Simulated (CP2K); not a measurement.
# AlPNH5 (SMILES N[PH][AlH2]): GFN1-xTB

What is the vertical ionisation energy of AlPNH5 at GFN1-xTB? 

The results are computed with CP2K 2026.2.

5 further runs of the same task are left out: 1 that didn't finish, 4 set aside as unsound or not needed.

**1. The structure to begin with**

AlPNH5 has 8 atoms, charge 0, and is taken as a singlet. As SMILES, `N[PH][AlH2]`. Geometry: a GFN2-xTB relaxation, a rough one for these elements and not checked as a minimum. This is one conformer, not always the lowest.

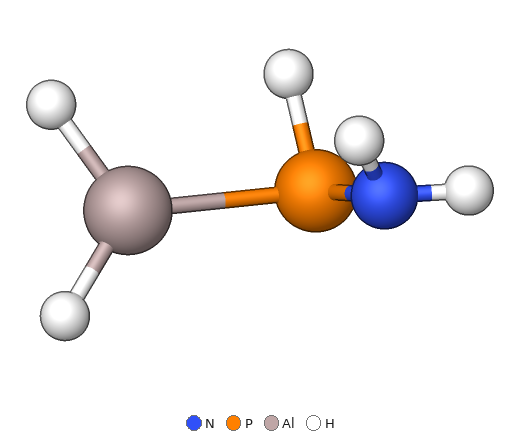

The structure, seen from a chosen angle (nitrogen blue, phosphorus orange, aluminium light grey, hydrogen white).

**2. Energy and forces at GFN1-xTB**

File run.inp:

```
&GLOBAL
  PROJECT_NAME run
  RUN_TYPE ENERGY_FORCE
  PRINT_LEVEL MEDIUM
&END GLOBAL

&FORCE_EVAL
  METHOD Quickstep
  &DFT
    CHARGE 0
    MULTIPLICITY 1
    &QS
      METHOD XTB
      EPS_DEFAULT 1.0E-10
      &XTB
        GFN_TYPE TBLITE
        &TBLITE
          METHOD GFN1
        &END TBLITE
        CHECK_ATOMIC_CHARGES F
      &END XTB
    &END QS
    &POISSON
      PERIODIC NONE
      POISSON_SOLVER ANALYTIC
    &END POISSON
    &SCF
      SCF_GUESS ATOMIC
      EPS_SCF 1.0E-06
      MAX_SCF 150
      ADDED_MOS 4
      &DIAGONALIZATION
        ALGORITHM STANDARD
      &END DIAGONALIZATION
      &MIXING
        METHOD DIRECT_P_MIXING
        ALPHA 0.4
      &END MIXING
      &SMEAR ON
        METHOD FERMI_DIRAC
        ELECTRONIC_TEMPERATURE [K] 300
      &END SMEAR
    &END SCF
    &PRINT
      &MOMENTS
        PERIODIC F
        REFERENCE COM
        MAX_MOMENT 1
      &END MOMENTS
      &MO ON
        ENERGIES T
        OCCUPATION_NUMBERS T
        NDIGITS 6
        &EACH
          QS_SCF 0
        &END EACH
        ADD_LAST NUMERIC
      &END MO
      &HIRSHFELD OFF
      &END HIRSHFELD
    &END PRINT
  &END DFT
  &SUBSYS
    &CELL
      ABC [angstrom] 12.7 12 10.3
      PERIODIC NONE
    &END CELL
    &COORD
      UNIT bohr
      N     -2.5666449     0.9557668    -1.4510073
      P     -1.3574848     0.7306815     1.5739151
      Al     2.0458364    -2.0371815     1.0287669
      H     -4.1206423     2.0706485    -1.5259727
      H     -1.3524959     1.4729659    -2.8329640
      H      0.5533874     2.6579943     1.5803213
      H      4.7715396    -0.9236036     1.0622151
      H      2.0265045    -4.9272719     0.5647069
    &END COORD
    &TOPOLOGY
      &CENTER_COORDINATES
      &END CENTER_COORDINATES
    &END TOPOLOGY
  &END SUBSYS
  &PRINT
    &FORCES ON
    &END FORCES
  &END PRINT
&END FORCE_EVAL
```

Launch:

```
$ OMP_NUM_THREADS=1 cp2k.psmp run.inp > run.out
```

Log:

```text
CP2K| version string:                                       CP2K version 2026.2
[...]
 GLOBAL| Method name                                                        CP2K
[...]
 GLOBAL| Run type                                                   ENERGY_FORCE
[...]
                             - Atoms:                                          8
[...]
                             - Spherical basis functions:                     32
[...]
 Number of electrons:                                                         18
[...]
  *** SCF run converged in    13 steps ***
[...]
  Fermi energy:                                                -0.25308975602831
[...]
 TB_DIPOLE| Moment [Debye]         -1.12935362       1.54710121      -0.24497138
 TB_DIPOLE| Derivative [a.u.]       0.00000000       0.00000000       0.00000000
[...]
 ENERGY| Total FORCE_EVAL ( QS ) energy [hartree]             -9.809061747162614
 FORCES| Atomic forces [hartree/bohr]
 FORCES|   Atom     x               y               z               |f|
 FORCES|      1 -3.22362014E-03  3.81337319E-03 -1.39950730E-02   1.48591928E-02
 FORCES|      2  1.15616598E-02 -1.00977202E-02  1.60937139E-02   2.22405836E-02
 FORCES|      3 -1.41765108E-02  1.19058970E-02 -1.39709159E-04   1.85133293E-02
 FORCES|      4  2.44326057E-03 -1.65969792E-03  2.96633008E-04   2.96851992E-03
 FORCES|      5 -1.79195039E-03 -2.46406465E-04  2.83637386E-04   1.83091576E-03
 FORCES|      6 -2.47657677E-03  4.62453281E-03 -2.58648002E-03   5.84889863E-03
 FORCES|      7  6.67887514E-03 -7.45086876E-04  9.21322731E-04   6.78316763E-03
 FORCES|      8  9.84862585E-04 -7.59489156E-03 -8.74044874E-04   7.70819606E-03
 FORCES| Sum    -1.63714528E-16 -2.42861287E-17  2.95987193E-17
 FORCES| Total atomic force                                       1.68131933E-16
[...]
```

It took 0.4 s on 1 thread of Arm Neoverse N1, shared host; peak memory 0.14 GiB.

**3. The doublet cation**

File calc.inp:

```
&GLOBAL
  PROJECT calc
  RUN_TYPE ENERGY_FORCE
  PRINT_LEVEL MEDIUM
&END
&FORCE_EVAL
  METHOD Quickstep
  &DFT
    CHARGE 1
    MULTIPLICITY 2
    UNRESTRICTED_KOHN_SHAM T
    &QS
      METHOD XTB
      EPS_DEFAULT 1.0E-10
      &XTB
        GFN_TYPE TBLITE
        &TBLITE
          METHOD GFN1
        &END
        CHECK_ATOMIC_CHARGES F
      &END
    &END
    &POISSON
      PERIODIC NONE
      POISSON_SOLVER ANALYTIC
    &END
    &SCF
      SCF_GUESS ATOMIC
      EPS_SCF 1.0E-06
      MAX_SCF 150
      ADDED_MOS 2
      &DIAGONALIZATION
        ALGORITHM STANDARD
      &END
      &MIXING
        METHOD DIRECT_P_MIXING
        ALPHA 0.4
      &END
    &END
    &PRINT
      &MOMENTS
        PERIODIC F
        REFERENCE COM
        MAX_MOMENT 1
      &END
      &MO ON
        ENERGIES T
        OCCUPATION_NUMBERS T
        NDIGITS 6
        &EACH
          QS_SCF 0
        &END
        ADD_LAST NUMERIC
      &END
      &HIRSHFELD OFF
      &END
    &END
  &END
  &SUBSYS
    &CELL
      ABC 12.7 12 10.3
      PERIODIC NONE
    &END
    &COORD
      UNIT bohr
      N     -2.5666449     0.9557668    -1.4510073
      P     -1.3574848     0.7306815     1.5739151
      Al     2.0458364    -2.0371815     1.0287669
      H     -4.1206423     2.0706485    -1.5259727
      H     -1.3524959     1.4729659    -2.8329640
      H      0.5533874     2.6579943     1.5803213
      H      4.7715396    -0.9236036     1.0622151
      H      2.0265045    -4.9272719     0.5647069
    &END
    &TOPOLOGY
      &CENTER_COORDINATES
      &END
    &END
  &END
  &PRINT
    &FORCES ON
    &END
  &END
&END
```

Launch:

```
$ OMP_NUM_THREADS=1 cp2k.psmp -i calc.inp -o calc.out
```

Log:

```text
CP2K| version string:                                       CP2K version 2026.2
[...]
 GLOBAL| Method name                                                        CP2K
[...]
 GLOBAL| Run type                                                   ENERGY_FORCE
[...]
                             - Atoms:                                          8
[...]
                             - Spherical basis functions:                     32
[...]
 Number of electrons:                                                          9
[...]
  *** SCF run converged in    33 steps ***
[...]
  Fermi energy:                                                -0.61300577481034
[...]
 TB_DIPOLE| Moment [Debye]          0.89564441       0.76889231      -1.08706250
 TB_DIPOLE| Derivative [a.u.]       0.00000000       0.00000000       0.00000000
[...]
 ENERGY| Total FORCE_EVAL ( QS ) energy [hartree]             -9.318095064127702
 FORCES| Atomic forces [hartree/bohr]
 FORCES|   Atom     x               y               z               |f|
 FORCES|      1  9.00128244E-03  3.67474517E-03  1.71046452E-02   1.96747484E-02
 FORCES|      2 -1.36447494E-04  1.67670179E-03 -1.06925567E-02   1.08240804E-02
 FORCES|      3  1.48217356E-02 -1.19474250E-02 -8.09625046E-04   1.90546662E-02
 FORCES|      4 -5.74540799E-03 -5.56435479E-03 -2.58692085E-03   8.40618324E-03
 FORCES|      5  1.18704329E-03  4.08605689E-03 -2.50292014E-03   4.93655162E-03
 FORCES|      6 -2.80976749E-03 -5.41819159E-04 -2.78821282E-03   3.99530876E-03
 FORCES|      7 -5.41452439E-03  7.65275339E-03  1.80584778E-03   9.54687357E-03
 FORCES|      8 -1.09039140E-02  9.63341699E-04  4.69742576E-04   1.09564604E-02
 FORCES| Sum     2.25514052E-17  1.73472348E-18 -6.72205347E-17
 FORCES| Total atomic force                                       7.09237296E-17
[...]
```

It took 0.54 s on 1 thread of Arm Neoverse N1, shared host; peak memory 0.14 GiB.

**4. Results**

Level: GFN1-xTB.

| quantity | value |
| --- | --- |
| singlet AlPNH5: total energy | -9.80906 Eh |
| singlet AlPNH5: dipole moment (from atomic charges alone) | 1.93 D |
| singlet AlPNH5: HOMO energy | -10.24 eV |
| singlet AlPNH5: LUMO energy | -5.99 eV |
| singlet AlPNH5: HOMO–LUMO gap | 4.25 eV |
| singlet AlPNH5: largest force on an atom | 1.144 eV/Å |
| doublet cation: total energy | -9.31810 Eh |
| doublet cation: HOMO energy (highest over α and β) | -16.85 eV |
| doublet cation: LUMO energy (lowest over α and β) | -16.51 eV |
| doublet cation: largest force on an atom | 1.012 eV/Å |
| vertical ionisation energy (to the doublet cation) | 13.360 eV |

What this shows: The vertical ionisation energy comes to 13.36 eV (308 kcal/mol). The largest force (singlet AlPNH5) is 1.14 eV/Å: the shape isn't a stationary point for this species at this level. xTB total energies overstate such differences by several eV unless an empirical shift is taken off; none is applied here. The dipole (singlet AlPNH5) comes from point charges on the atoms alone, without atomic dipoles, so it is partial.
